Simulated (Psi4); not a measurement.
## Run report: SiH, geometry relaxation (part 1 of 2)

System: SiH, multiplicity 2.
Method: PBE0/def2-SVP, UKS, dispersion D4 (Psi4 1.11).

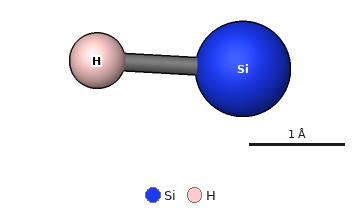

Fig. 1: The input geometry (ball-and-stick view, seen at a tilt).

## The input (hsi.dat)
```
memory 1.6 GB

molecule molecule1 {
  0 2
  Si     0.796900    -1.387300     1.229900
  H      1.841700    -0.915600     0.184100
  units angstrom
  symmetry c1
}

set basis def2-SVP
set reference uks
set geom_maxiter 50

e = opt("pbe0-d4")
```

Run on 1 thread of AMD EPYC (Zen 5), 32 GiB of memory available, shared host.

Command:
```bash
psi4 -i hsi.dat -o hsi.out -n 1
```

## What the program printed
```
Psi4 1.11 release

gradient() will perform analytic gradient computation.

   => Loading Basis Set <=

    Name: DEF2-SVP
    Role: ORBITAL
    Keyword: BASIS

   => PBE0-D4(BJ,EEQ)ATM: Empirical Dispersion <=

        a1 =       0.400856
        a2 =       5.029288
       alp =      16.000000
        s6 =       1.000000
        s8 =       1.200655
        s9 =       1.000000
        ga =       3.000000
        gc =       2.000000
        wf =       6.000000

         ---------------------------------------------------------
                                   SCF
                              UKS Reference
                        1 Threads,   1525 MiB Core
         ---------------------------------------------------------

  ==> Geometry <==

    Molecular point group: c1
    Full point group: C_inf_v

    Geometry (in Angstrom), charge = 0, multiplicity = 2:

       Center              X                  Y                   Z               Mass
    ------------   -----------------  -----------------  -----------------  -----------------
         SI           0.000000000000    -0.000000000000     0.053954325317    27.976926534650
         H           -0.000000000000     0.000000000000    -1.497756205034     1.007825032230

  Running in c1 symmetry.

  Rotational constants: A = ************  B =      7.19713  C =      7.19713 [cm^-1]
  Rotational constants: A = ************  B = 215764.61532  C = 215764.61532 [MHz]
  Nuclear repulsion =    4.774396257855867

  Charge       = 0
  Multiplicity = 2
  Electrons    = 15
  Nalpha       = 8
  Nbeta        = 7

  ==> Algorithm <==

  SCF Algorithm Type is DF.
  DIIS enabled.
  MOM disabled.
  Fractional occupation disabled.
  Guess Type is SAD.
  Energy threshold   = 1.00e-08
  Density threshold  = 1.00e-08
  Integral threshold = 1.00e-12

  ==> Primary Basis <==

  Basis Set: DEF2-SVP
    Blend: DEF2-SVP
    Number of shells: 11
    Number of basis functions: 23
    Number of Cartesian functions: 24
    Spherical Harmonics?: true
    Max angular momentum: 2

  ==> DFT Potential <==

   => LibXC <=

    Version 7.1.2

   => Composite Functional: PBE0-D4BJEEQATM <=

    PBE0-d4bjeeqatm Hyb-GGA Exchange-Correlation Functional

    Deriv               =              1
    GGA                 =           TRUE
    Meta                =          FALSE

    Exchange Hybrid     =           TRUE
    MP2 Hybrid          =          FALSE

   => Exchange Functionals <=

    0.7500   Perdew, Burke & Ernzerhof

   => Exact (HF) Exchange <=

    0.2500               HF

   => Correlation Functionals <=

    1.0000   Perdew, Burke & Ernzerhof

   => LibXC Density Thresholds  <==

    XC_HYB_GGA_XC_PBEH:  1.00E-15

   => Molecular Quadrature <=

    Radial Scheme          =       TREUTLER
    Pruning Scheme         =           NONE
    Nuclear Scheme         =       TREUTLER

    Blocking Scheme        =         OCTREE
    BS radius alpha        =              1
    Pruning alpha          =              1
    Radial Points          =             75
    Spherical Points       =            302
    Total Points           =          42921
    Total Blocks           =            384
    Max Points             =            255
    Max Functions          =             23
    Weights Tolerance      =       1.00E-15

   => Loading Basis Set <=

    Name: (DEF2-SVP AUX)
    Role: JKFIT
    Keyword: DF_BASIS_SCF

  ==> Integral Setup <==

  DFHelper Memory: AOs need 0.001 GiB; user supplied 1.090 GiB.
  SCF_SUBTYPE=INCORE selected. In-core MEM_DF algorithm will be used.
  Using in-core AOs.

  ==> MemDFJK: Density-Fitted J/K Matrices <==

    J tasked:                   Yes
    K tasked:                   Yes
    wK tasked:                   No
    Memory [MiB]:              1116
    Algorithm:                 Core
    Schwarz Cutoff:           1E-12
    Mask sparsity (%):       0.0000
    Fitting Condition:        1E-10

   => Auxiliary Basis Set <=

  Basis Set: (DEF2-SVP AUX)
    Blend: DEF2-UNIVERSAL-JKFIT
    Number of shells: 44
    Number of basis functions: 146
    Number of Cartesian functions: 175
    Spherical Harmonics?: true
    Max angular momentum: 4

  Cached 100.0% of DFT collocation blocks in 0.027 [GiB].

  Minimum eigenvalue in the overlap matrix is 4.9877318983E-02.
  Reciprocal condition number of the overlap matrix is 1.6112117282E-02.
    Using symmetric orthogonalization.

  ==> Pre-Iterations <==

  SCF Guess: Superposition of Atomic Densities via on-the-fly atomic UHF (no occupation information).

   -------------------------
    Irrep   Nso     Nmo
   -------------------------
     A         23      23
   -------------------------
    Total      23      23
   -------------------------

  ==> Iterations <==

                           Total Energy        Delta E     RMS |[F,P]|

   @DF-UKS iter SAD:  -289.38187359603484   -2.89382e+02   0.00000e+00
   @DF-UKS iter   1:  -289.75611728933262   -3.74244e-01   4.55467e-03 ADIIS/DIIS
   @DF-UKS iter   2:  -289.76431383244875   -8.19654e-03   1.32305e-03 ADIIS/DIIS
   @DF-UKS iter   3:  -289.76501442383932   -7.00591e-04   1.67710e-04 ADIIS/DIIS
   @DF-UKS iter   4:  -289.76503432507155   -1.99012e-05   4.50438e-05 DIIS
   @DF-UKS iter   5:  -289.76503581550782   -1.49044e-06   1.36564e-05 DIIS
   @DF-UKS iter   6:  -289.76503595001770   -1.34510e-07   3.32995e-06 DIIS
   @DF-UKS iter   7:  -289.76503596481035   -1.47926e-08   9.16933e-07 DIIS
   @DF-UKS iter   8:  -289.76503596637497   -1.56462e-09   2.23356e-07 DIIS
   @DF-UKS iter   9:  -289.76503596645671   -8.17408e-11   3.44422e-08 DIIS
   @DF-UKS iter  10:  -289.76503596645830   -1.59162e-12   2.71928e-09 DIIS
  Energy and wave function converged.

  ==> Post-Iterations <==

   Electrons on quadrature grid:
      Nalpha   =    7.9999999786 ; deviation = -2.135e-08
      Nbeta    =    6.9999999765 ; deviation = -2.346e-08
      Ntotal   =   14.9999999552 ; deviation = -4.481e-08

   @Spin Contamination Metric:   5.000098673E-03
   @S^2 Expected:                7.500000000E-01
   @S^2 Observed:                7.550000987E-01
   @S   Expected:                5.000000000E-01
   @S   Observed:                5.000000000E-01

    Orbital Energies [Eh]
    ---------------------

    Alpha Occupied:

       1A    -66.269052     2A     -5.360507     3A     -3.701408
       4A     -3.698026     5A     -3.691380     6A     -0.499151
       7A     -0.286513     8A     -0.201441

    Alpha Virtual:

       9A     -0.118200    10A      0.058968    11A      0.166596
      12A      0.347108    13A      0.402749    14A      0.414493
      15A      0.434945    16A      0.439301    17A      0.444271
      18A      0.446465    19A      0.539112    20A      0.778899
      21A      1.542355    22A      1.544271    23A      2.033688

    Beta Occupied:

       1A    -66.265965     2A     -5.356901     3A     -3.699654
       4A     -3.689568     5A     -3.685829     6A     -0.469775
       7A     -0.273519

    Beta Virtual:

       8A     -0.104535     9A     -0.066222    10A      0.072026
      11A      0.184919    12A      0.353451    13A      0.422758
      14A      0.447845    15A      0.453102    16A      0.480466
      17A      0.493244    18A      0.494002    19A      0.548801
      20A      0.789209    21A      1.540969    22A      1.549921
      23A      2.035956

    Final Occupation by Irrep:
              A
    DOCC [     7 ]
    SOCC [     1 ]
    NA   [     8 ]
    NB   [     7 ]

  @DF-UKS Final Energy:  -289.76503596645830

   => Energetics <=

    Nuclear Repulsion Energy =              4.7743962578558667
    One-Electron Energy =                -410.6634575112531138
    Two-Electron Energy =                 132.0233691798651137
    DFT Exchange-Correlation Energy =     -15.8989948364632561
    Empirical Dispersion Energy =          -0.0003490564629077
    VV10 Nonlocal Energy =                  0.0000000000000000
    Total Energy =                       -289.7650359664582993

  UHF NO Occupations:
  HONO-2 :    6  A 1.9999149
  HONO-1 :    7  A 1.9975822
  HONO-0 :    8  A 1.0000000
  LUNO+0 :    9  A 0.0024178
  LUNO+1 :   10  A 0.0000851
  LUNO+2 :   11  A 0.0000000
  LUNO+3 :   12  A 0.0000000

Computation Completed

Properties will be evaluated at   0.000000,   0.000000,   0.000000 [a0]

Properties computed using the SCF density matrix

 Multipole Moments:

 ------------------------------------------------------------------------------------
     Multipole            Electronic (a.u.)      Nuclear  (a.u.)        Total (a.u.)
 ------------------------------------------------------------------------------------

 L = 1.  Multiply by 2.5417464519 to convert [e a0] to [Debye]
 Dipole X            :          0.0000000           -0.0000000            0.0000000
 Dipole Y            :         -0.0000000            0.0000000           -0.0000000
 Dipole Z            :          1.3007142           -1.4029245           -0.1022103
 Magnitude           :                                                    0.1022103

 ------------------------------------------------------------------------------------

	total time  =          2 seconds =       0.03 minutes

         ------------------------------------------------------------
                                   SCF GRAD
         ------------------------------------------------------------

  ==> Geometry <==

    Molecular point group: c1
    Full point group: C_inf_v

    Geometry (in Angstrom), charge = 0, multiplicity = 2:

       Center              X                  Y                   Z               Mass
    ------------   -----------------  -----------------  -----------------  -----------------
         SI           0.000000000000    -0.000000000000     0.053954325317    27.976926534650
         H           -0.000000000000     0.000000000000    -1.497756205034     1.007825032230

  Nuclear repulsion =    4.774396257855867

  ==> Basis Set <==

  Basis Set: DEF2-SVP
    Blend: DEF2-SVP
    Number of shells: 11
    Number of basis functions: 23
    Number of Cartesian functions: 24
    Spherical Harmonics?: true
    Max angular momentum: 2

  ==> DFJKGrad: Density-Fitted SCF Gradients <==

    Gradient:                    1
    J tasked:                  Yes
    K tasked:                  Yes
    wK tasked:                  No
    Integrals threads:           1
    Memory [MiB]:             1144
    Schwarz Cutoff:          1E-12
    Fitting Condition:       1E-10

   => Auxiliary Basis Set <=

  Basis Set: (DEF2-SVP AUX)
    Blend: DEF2-UNIVERSAL-JKFIT
    Number of shells: 44
    Number of basis functions: 146
    Number of Cartesian functions: 175
    Spherical Harmonics?: true
    Max angular momentum: 4

  ==> DFT Potential <==

   => LibXC <=

    Version 7.1.2

   => Composite Functional: PBE0-D4BJEEQATM <=

    PBE0-d4bjeeqatm Hyb-GGA Exchange-Correlation Functional

    Deriv               =              1
    GGA                 =           TRUE
    Meta                =          FALSE

    Exchange Hybrid     =           TRUE
    MP2 Hybrid          =          FALSE

   => Exchange Functionals <=

    0.7500   Perdew, Burke & Ernzerhof

   => Exact (HF) Exchange <=

    0.2500               HF

   => Correlation Functionals <=

    1.0000   Perdew, Burke & Ernzerhof

   => LibXC Density Thresholds  <==

    XC_HYB_GGA_XC_PBEH:  1.00E-15

   => Molecular Quadrature <=

    Radial Scheme          =       TREUTLER
    Pruning Scheme         =           NONE
    Nuclear Scheme         =       TREUTLER

    Blocking Scheme        =         OCTREE
    BS radius alpha        =              1
    Pruning alpha          =              1
    Radial Points          =             75
    Spherical Points       =            302
    Total Points           =          42921
    Total Blocks           =            384
    Max Points             =            255
    Max Functions          =             23
    Weights Tolerance      =       1.00E-15

  -Total Gradient:
     Atom            X                  Y                   Z
    ------   -----------------  -----------------  -----------------
       1       -0.000000000000     0.000000000000     0.003055846783
       2       -0.000000000000     0.000000000000    -0.003056450484

	total time  =          0 seconds =       0.00 minutes

    			-----------------------------------------

    			 OPTKING 3.0: for geometry optimizations

    			        with contributions from

    			-----------------------------------------

	                            ===> Fragment 1 <==

	 Z (Atomic Numbers)          Masses                          Geom
	      14.000000            27.976927          0.00000000 -0.00000000  0.10195890
	       1.000000             1.007825         -0.00000000  0.00000000 -2.83034903

	 - Coordinate -           - BOHR/RAD -       - ANG/DEG -
	 R(1,2)           =         2.932308           1.551711

	        --- Internal Coordinate Step in ANG or DEG, aJ/ANG or AJ/DEG ---
	-------------------------------------------------------------------------------
	           Coordinate      Previous         Force          Change          New
	           ----------      --------        ------          ------        ------
	               R(1,2)       1.55171       -0.02518       -0.01094       1.54077
	-------------------------------------------------------------------------------

	                                 ==> Convergence Check <==

	Measures of convergence in internal coordinates in au.

	Criteria marked as inactive (o), active & met (*), and active & unmet ( ).
```

The Psi4 run behind this (2 atoms in its input) took 3.6 s of wall time on one thread of AMD EPYC 9R45 (Zen 5). The machine was shared with other jobs, which can slow a run.
